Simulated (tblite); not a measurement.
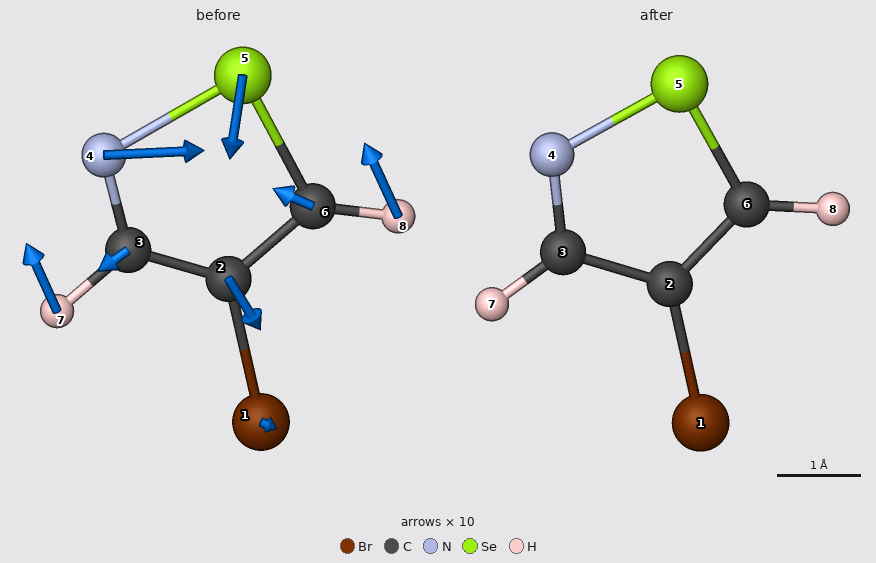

The structure of C3H2BrNSe before (left) and after (right) a relaxation, at one scale. The blue arrows give the displacements, 10 times their true length.

A ball-and-stick model, seen at a tilt.

All numbers below come from tblite 0.8.0, GFN2-xTB geometry optimisation, gas phase. 

### Describe what moved and what it gained.

N4 moves most after the best rigid fit: 0.13 Å. By element the largest moves are N 0.13 Å, H 0.11 Å, Se 0.11 Å, C 0.08 Å, Br 0.02 Å. Some distances before and after: N4–Se5 1.953 → 1.778 Å, Se5–C6 1.975 → 1.841 Å, C2–C3 1.322 → 1.415 Å, C3–H7 1.151 → 1.078 Å. Among the angles between lasting bonds that change: C3–N4–Se5 104.8° → 111.4°, C2–C3–N4 123.8° → 117.2°, C3–C2–C6 119.4° → 113.0°. After 17 geometry steps the energy has fallen by 0.695 eV. Cost: 0.27 s on 1 thread of Intel(R) Xeon(R) Processor @ 2.50GHz, with other jobs on the host.
